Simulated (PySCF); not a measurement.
CH6BOP: NMR shielding calculation

- system: CH6BOP, SMILES COBP
- method: GIAO HF/pcSseg-1 NMR shielding, non-relativistic, gas phase (PySCF 2.14.0)

The geometry comes from this level: GFN2-xTB. It belongs to a series of runs on one base structure; here: HF/pcSseg-1; guess huckel. Figures and captions count atoms from 1; the log counts them from 0 in places.

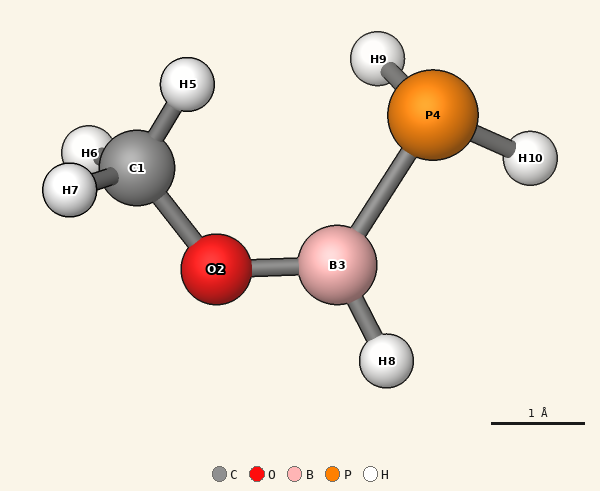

The structure as given in the input (ball-and-stick view, seen at a tilt; atoms are numbered from 1 in the order of the input).

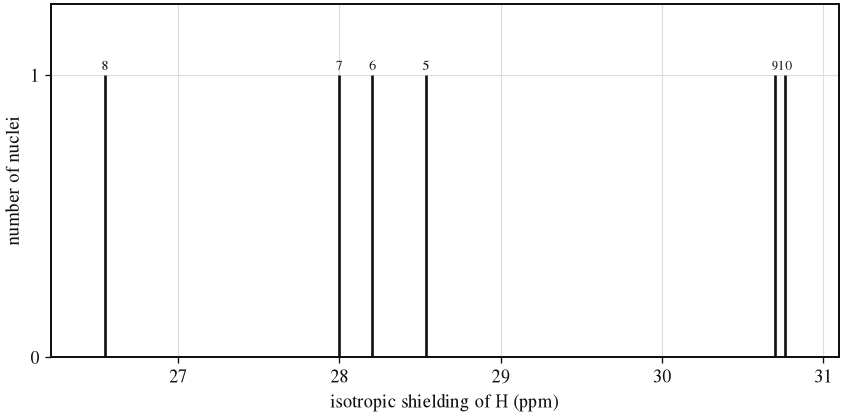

Isotropic shieldings of the hydrogen nuclei in this fixed geometry, labelled by atom number; shielding grows to the right, so chemical shift grows to the left. The least shielded is H8 (26.5 ppm), the most shielded H10 (30.8 ppm).

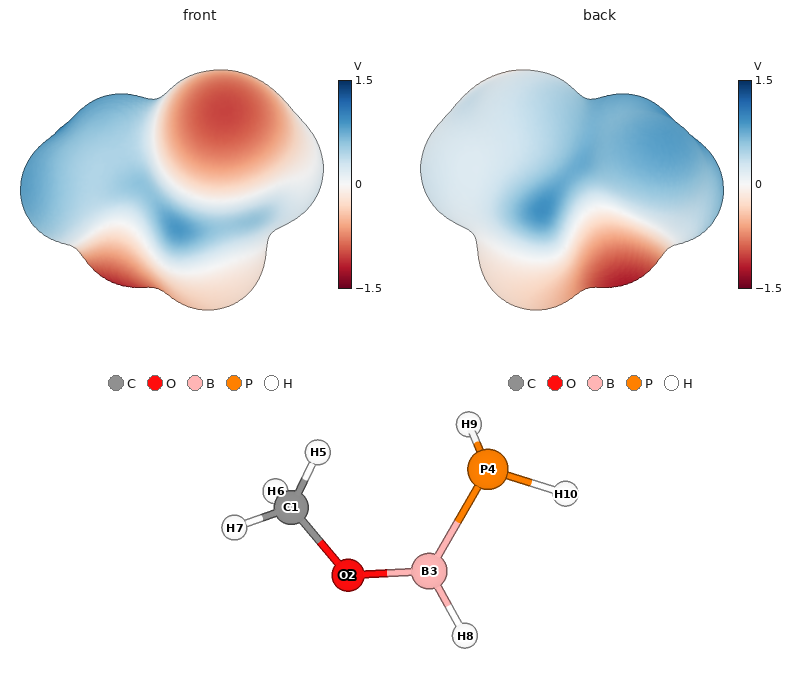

The electrostatic potential painted on the density surface at 0.001 e/bohr³, seen face on and from behind; the colour scale runs from red (negative) to blue (positive). The bare structure is drawn below in the same view. Its dipole moment is 1.69 D.

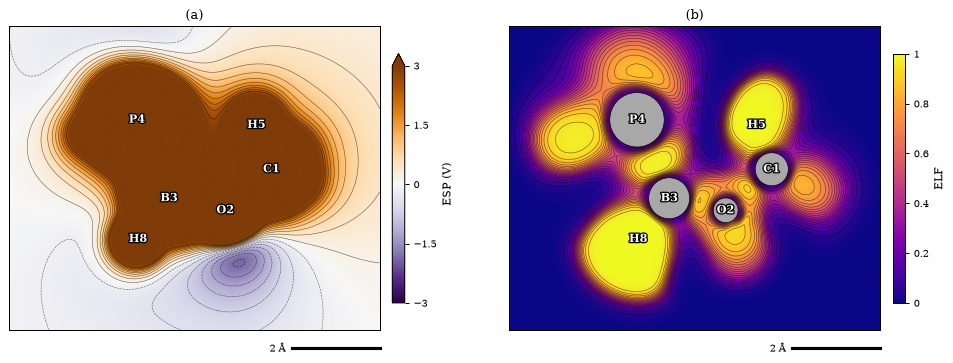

(a) molecular electrostatic potential; (b) ELF on the plane of atoms O2, B3 and P4. Grey discs, where drawn, cover atomic cores. Atoms in the plane: C, O, B, P and H. C–O (1.41 Å): the ELF peaks at about 0.90 between the atoms, which marks a shared but strongly polarised pair. B–H (1.17 Å): the ELF climbs to about 1 towards the hydrogen (a covalent bond by its length).

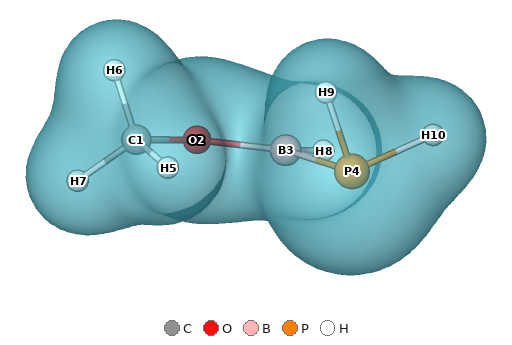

Isosurface of the electron density at 0.1 e/Å³ (cyan), seen from the side. At this value the surface is in one piece. On the grid the lowest density along these lines, outside the cores, is 1.7 e/Å³ (B–O, 1.32 Å), 1.7 e/Å³ (C–O, 1.41 Å), 1 e/Å³ (B–P, 1.93 Å) and 2 e/Å³ (C–H, 1.09 Å).

These pictures come from the run below.

## Input
```
{"job": {"kind": "nmr", "xc": "HF", "basis": "pcSseg-1", "pop": true, "scf": {"guess": "huckel"}}, "charge": 0, "multiplicity": 1}
C     -1.460948     0.367311     0.185287
O     -0.868595    -0.683942    -0.537519
B      0.421931    -0.931230    -0.636142
P      1.798886     0.092747     0.252613
H     -0.755398     0.818095     0.891565
H     -1.810557     1.128855    -0.516030
H     -2.317319    -0.035204     0.729677
H      0.702758    -1.883499    -1.260899
H      1.496428     1.311040    -0.328488
H      2.801698    -0.179518    -0.655433
```

The first line tells a small driver script what to run in PySCF; the rest is the geometry in Å.

Launched with:
```bash
OMP_NUM_THREADS=1 python <driver script> task.json out
```

## Log
```
final grid: 77784 points
cycle   1  E = -481.4114478204  dE = -1.489e+00  |g| = 1.038e+00  |ddm| = 2.533e+00
cycle   2  E = -481.5731619010  dE = -1.617e-01  |g| = 5.519e-01  |ddm| = 9.475e-01
cycle   3  E = -481.6255700197  dE = -5.241e-02  |g| = 7.327e-02  |ddm| = 2.868e-01
cycle   4  E = -481.6268966861  dE = -1.327e-03  |g| = 2.271e-02  |ddm| = 7.592e-02
cycle   5  E = -481.6270993884  dE = -2.027e-04  |g| = 5.369e-03  |ddm| = 3.217e-02
cycle   6  E = -481.6271132727  dE = -1.388e-05  |g| = 1.622e-03  |ddm| = 9.405e-03
cycle   7  E = -481.6271151122  dE = -1.840e-06  |g| = 5.078e-04  |ddm| = 3.148e-03
cycle   8  E = -481.6271152983  dE = -1.861e-07  |g| = 1.144e-04  |ddm| = 1.062e-03
cycle   9  E = -481.6271153065  dE = -8.161e-09  |g| = 2.595e-05  |ddm| = 2.237e-04
cycle  10  E = -481.6271153069  dE = -4.120e-10  |g| = 7.062e-06  |ddm| = 5.162e-05
converged SCF energy = -481.6271153069

GIAO shielding tensors (ppm)
atom      isotropic    diamagn.    paramagn.     s11        s22        s33       span
  0 C      139.029     243.456    -104.428    115.920    117.319    183.847     67.927
  1 O      176.818     393.393    -216.575    -53.165    186.555    397.065    450.230
  2 B       60.643     192.736    -132.093     10.841     62.404    108.684     97.843
  3 P      591.908     966.565    -374.657    546.116    596.396    633.212     87.096
  4 H       28.537      30.995      -2.458     24.008     29.953     31.650      7.642
  5 H       28.204      29.312      -1.108     24.933     25.935     33.743      8.810
  6 H       28.000      28.596      -0.596     24.210     26.046     33.745      9.535
  7 H       26.546      30.625      -4.078     24.322     25.448     29.870      5.548
  8 H       30.702      32.057      -1.354     25.551     29.161     37.395     11.844
  9 H       30.763      31.241      -0.478     25.843     27.476     38.969     13.126
```

## Key numbers

```tsv
quantity	value
outcome	converged
total energy	−481.627115 hartree
HOMO	−9.80 eV
LUMO	3.20 eV
dipole moment	1.69 D
isotropic shielding, C	139.0 ppm
isotropic shielding, O	176.8 ppm
isotropic shielding, B	60.6 ppm
isotropic shielding, P	591.9 ppm
isotropic shielding, H	26.5 to 30.8 ppm
hardware	1 CPU thread, shared host
wall time	4.5 s
peak memory	0.47 GiB
```

Settings chosen away from the usual ones: HF/pcSseg-1; guess huckel.

Hardware used: one thread of Intel Xeon 6975P-C. The machine was shared with other jobs.
